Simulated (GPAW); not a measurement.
# How all numerical settings together moves the magnetism of zigzag Re chain, bond 2.672 A, part 2 of 2

Aim: see how far moments and order energies of zigzag Re chain, bond 2.672 A move with all numerical settings together, and what each rung costs.

GPAW 26.7.0; RPBE; plane waves with GPAW's PAW setups, scalar-relativistic.

So far, largest spin moment in the augmentation sphere (μB): step 2 (rung 1 (280 eV, mesh 1×1×4), start ferro ++) 1.57; step 3 (rung 1 (280 eV, mesh 1×1×4), start antiferro +-) 2.07; step 4 (rung 2 (380 eV, mesh 1×1×6), start ferro ++) 1.68; step 5 (rung 2 (380 eV, mesh 1×1×6), start antiferro +-) 2.24; step 6 (rung 3 (500 eV, mesh 1×1×8), start ferro ++) 1.88.

### Step 7. Rung 3 (500 eV, mesh 1×1×8), start antiferro +-

order2.py

```python
import json
import numpy as np
from ase import Atoms
from ase.parallel import paropen, parprint
from gpaw import GPAW

atoms = Atoms(['Re', 'Re'],
    cell=[[12.0, 0.0, 0.0],
         [0.0, 12.0, 0.0],
         [0.0, 0.0, 3.2064]],
    scaled_positions=[[0.41093333, 0.5, 0.0],
         [0.58906667, 0.5, 0.5]],
    pbc=True,
    magmoms=[1.0, -1.0])
atoms.calc = GPAW(mode={'name': 'pw', 'ecut': 500},
    xc='RPBE',
    kpts={'size': (1, 1, 8), 'gamma': True},
    occupations={'name': 'fermi-dirac', 'width': 0.1},
    convergence={'density': 1e-05, 'energy': 1e-05},
    maxiter=200,
    symmetry={'tolerance': 1e-4},
    txt='order2.txt')
e = atoms.get_potential_energy(force_consistent=True)
res = {'free_energy': e, 'energy_sigma0': atoms.get_potential_energy(), 'fermi_energy': atoms.calc.get_fermi_level()}
res['moments'] = atoms.get_magnetic_moments().tolist()
res['total'] = atoms.get_magnetic_moment()
parprint('site moments (muB):', np.round(res['moments'], 3))
parprint(f"total moment: {res['total']:.3f} muB")
parprint(f'free energy: {e:.6f} eV')
atoms.calc.write('order2.gpw')
with paropen('results.json', 'w') as f:
    json.dump(res, f)
```

On the command line:

```bash
> OMP_NUM_THREADS=1 python3 order2.py > order2.log
```

What it wrote:

```text
site moments (muB): [ 2.294 -2.294]
total moment: -0.000 muB
free energy: -12.939059 eV

--- order2.txt ---
Input parameters:
  mode=PW(ecut=500),
  convergence={'density': 1e-05, 'energy': 1e-05},
  kpts=MonkhorstPack(size=(1, 1, 8), gamma=True),
  maxiter=200,
  occupations=Occupations(name='fermi-dirac', width=0.1),
  symmetry=Symmetry(tolerance=0.0001),
  xc=XC(name='RPBE')

Diagonalizing LCAO Hamiltonian
[...]
|          7 |        -6.412 |     1.000 |        -6.412 |     1.000 |
|          8 |        -5.134 |     1.000 |        -5.134 |     1.000 |
[...]
|         16 |        -1.262 |     0.000 |        -1.262 |     0.000 |
|         17 |        -1.262 |     0.000 |        -1.262 |     0.000 |
|         18 |        -0.474 |     0.000 |        -0.474 |     0.000 |
|         19 |        -0.382 |     0.000 |        -0.382 |     0.000 |

No gap
No difference between direct/indirect transitions


[key lines of the parts left out:]
Free energy:     -12.939059
Converged in 19 steps
dipole moment: (-0.000002, -0.000002, -10.923375)  # |e|*Ang
Fermi level: -2.675
```

Wall time 54 s (1 MPI rank of Intel Xeon Platinum 8488C (Sapphire Rapids), shared host); peak memory 0.37 GiB.

Read from the output:

| Item | Value |
| --- | --- |
| magnetization | 0 μB |
| final state | antiferromagnetic |
| largest moment | 2.294 μB |

This start lies -115.5 meV a seeded atom from the first, a change of +6.4 meV since rung 2; its largest moment is 2.29 μB.

### Step 8. Rung 4 (700 eV, mesh 1×1×10), start ferro ++

order1.py

```python
import json
import numpy as np
from ase import Atoms
from ase.parallel import paropen, parprint
from gpaw import GPAW

atoms = Atoms(['Re', 'Re'],
    cell=[[12.0, 0.0, 0.0],
         [0.0, 12.0, 0.0],
         [0.0, 0.0, 3.2064]],
    scaled_positions=[[0.41093333, 0.5, 0.0],
         [0.58906667, 0.5, 0.5]],
    pbc=True,
    magmoms=[1.0, 1.0])
atoms.calc = GPAW(mode={'name': 'pw', 'ecut': 700},
    xc='RPBE',
    kpts={'size': (1, 1, 10), 'gamma': True},
    occupations={'name': 'fermi-dirac', 'width': 0.05},
    convergence={'density': 1e-05, 'energy': 1e-05},
    maxiter=200,
    symmetry={'tolerance': 1e-4},
    txt='order1.txt')
e = atoms.get_potential_energy(force_consistent=True)
res = {'free_energy': e, 'energy_sigma0': atoms.get_potential_energy(), 'fermi_energy': atoms.calc.get_fermi_level()}
res['moments'] = atoms.get_magnetic_moments().tolist()
res['total'] = atoms.get_magnetic_moment()
parprint('site moments (muB):', np.round(res['moments'], 3))
parprint(f"total moment: {res['total']:.3f} muB")
parprint(f'free energy: {e:.6f} eV')
atoms.calc.write('order1.gpw')
with paropen('results.json', 'w') as f:
    json.dump(res, f)
```

On the command line:

```bash
> OMP_NUM_THREADS=1 python3 order1.py > order1.log
```

What it wrote:

```text
site moments (muB): [1.83 1.83]
total moment: 5.070 muB
free energy: -12.684970 eV

--- order1.txt ---
Input parameters:
  mode=PW(ecut=700),
  convergence={'density': 1e-05, 'energy': 1e-05},
  kpts=MonkhorstPack(size=(1, 1, 10), gamma=True),
  maxiter=200,
  occupations=Occupations(name='fermi-dirac', width=0.05),
  symmetry=Symmetry(tolerance=0.0001),
  xc=XC(name='RPBE')

Diagonalizing LCAO Hamiltonian
[...]
|          7 |        -6.837 |     1.000 |        -5.821 |     1.000 |
|          8 |        -5.163 |     1.000 |        -3.986 |     1.000 |
[...]
|         17 |        -1.763 |     0.000 |        -0.772 |     0.000 |
|         18 |        -1.080 |     0.000 |        -0.084 |     0.000 |
|         19 |        -0.778 |     0.000 |         0.143 |     0.000 |
|         20 |         1.061 |     0.000 |         1.866 |     0.000 |

No gap
No difference between direct/indirect transitions


[key lines of the parts left out:]
Free energy:     -12.684970
Converged in 19 steps
dipole moment: (-0.000003, -0.000002, -10.907793)  # |e|*Ang
Fermi level: -2.934
```

Wall time 98 s (1 MPI rank); peak memory 0.53 GiB.

This step gave:

```yaml
magnetization: 5.070 μB
final_state: ferromagnetic
largest_moment: 1.830 μB
```

The largest moment moves by -0.05 μB from rung 3, at 1.5 times its CPU time.

### Step 9. Rung 4 (700 eV, mesh 1×1×10), start antiferro +-

order2.py is the script of step 7 with these lines changed:

```diff
@@ -14,6 +14,6 @@
     magmoms=[1.0, -1.0])
-atoms.calc = GPAW(mode={'name': 'pw', 'ecut': 500},
+atoms.calc = GPAW(mode={'name': 'pw', 'ecut': 700},
     xc='RPBE',
-    kpts={'size': (1, 1, 8), 'gamma': True},
-    occupations={'name': 'fermi-dirac', 'width': 0.1},
+    kpts={'size': (1, 1, 10), 'gamma': True},
+    occupations={'name': 'fermi-dirac', 'width': 0.05},
     convergence={'density': 1e-05, 'energy': 1e-05},
```

On the command line:

```bash
> OMP_NUM_THREADS=1 python3 order2.py > order2.log
```

What it wrote:

```text
site moments (muB): [ 2.322 -2.322]
total moment: 0.000 muB
free energy: -12.880607 eV

--- order2.txt ---
Input parameters:
  mode=PW(ecut=700),
  convergence={'density': 1e-05, 'energy': 1e-05},
  kpts=MonkhorstPack(size=(1, 1, 10), gamma=True),
  maxiter=200,
  occupations=Occupations(name='fermi-dirac', width=0.05),
  symmetry=Symmetry(tolerance=0.0001),
  xc=XC(name='RPBE')

Diagonalizing LCAO Hamiltonian
[...]
|         17 |        -1.242 |     0.000 |        -1.242 |     0.000 |
|         18 |        -0.459 |     0.000 |        -0.459 |     0.000 |
|         19 |        -0.352 |     0.000 |        -0.352 |     0.000 |

Gap: 0.016 eV
Transition (v -> c):
  (s=1, k=5, n=12, [0.00, 0.00, 0.50]) -> (s=0, k=4, n=13, [0.00, 0.00, 0.40])
Direct/indirect transitions are different
Direct gap: 0.082 eV
Transition at: (s=1->0, k=4, n=12, [0.00, 0.00, 0.40])


[key lines of the parts left out:]
Free energy:     -12.880607
Converged in 19 steps
dipole moment: (-0.000005, -0.000002, -10.926883)  # |e|*Ang
Fermi level: -2.653
```

It took 92 s on 1 MPI rank; peak memory 0.53 GiB.

Numbers from this step:

- magnetization: 0 μB
- final state: antiferromagnetic
- largest moment: 2.322 μB

This start lies -97.8 meV a seeded atom from the first, a change of +17.7 meV since rung 3; its largest moment is 2.32 μB.

### Step 10. The rungs together

Ladder, by row:

```csv
rung,cutoff (eV),mesh,smearing (eV),state from the first start,state from the second start,second less first (meV a seeded atom),"moment, first (μB)","moment, second (μB)",CPU time (s)
1,280,1x1x4,0.2,ferromagnetic,antiferromagnetic,-61.71,1.568,2.066,35.51
2,380,1x1x6,0.15,ferromagnetic,antiferromagnetic,-121.8,1.676,2.242,61.75
3,500,1x1x8,0.1,ferromagnetic,antiferromagnetic,-115.5,1.884,2.294,120.6
4,700,1x1x10,0.05,ferromagnetic,antiferromagnetic,-97.82,1.83,2.322,190.1
```

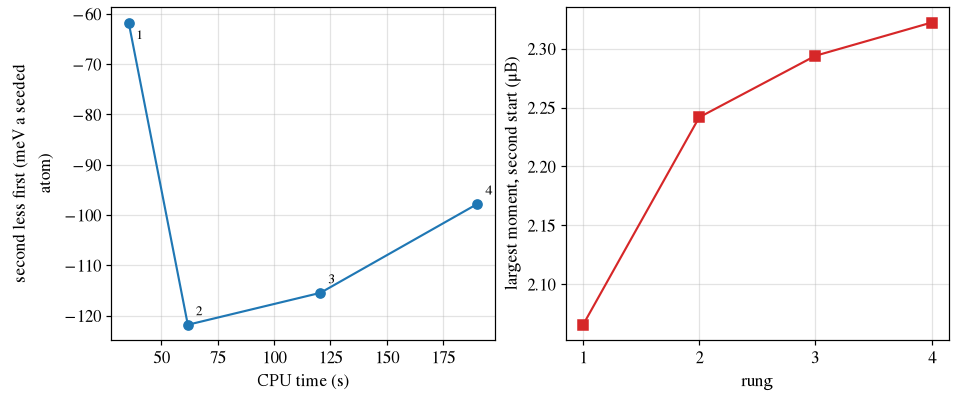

Result against cost, rungs numbered as in the table, and the moment by rung.

### Step 11. Summary of results

| Quantity | Value |
| --- | --- |
| range of the moment in the table, second start | 2.07 to 2.32 μB |
| range of CPU time | 36 s to 3.2 min |
| range of the energy difference | -122 to -61.7 meV a seeded atom |

In words: Only the last rung can serve as the reference, and the rung before it is still 18 meV away, so convergence is not shown. The second start ends lower on every rung of the table; whether functional and cell give the true order is another question.

[Logs and program files are shortened in this print: banners, set-up blocks, solver, clock and traceback lines can be left out without a mark of their own.]

[Logs are printed without paths, hosts, clocks, repeated set-up lines and the standing remarks that a program may print on its own settings, such as how far it seeks lower states.]

[Hosts, paths, dates, database ids (printed as entryN), source tags and the programs' standing remarks are cut or masked in the printed files.]

[Where a cell is said to come from a database of computed structures, the database is the Materials Project.]
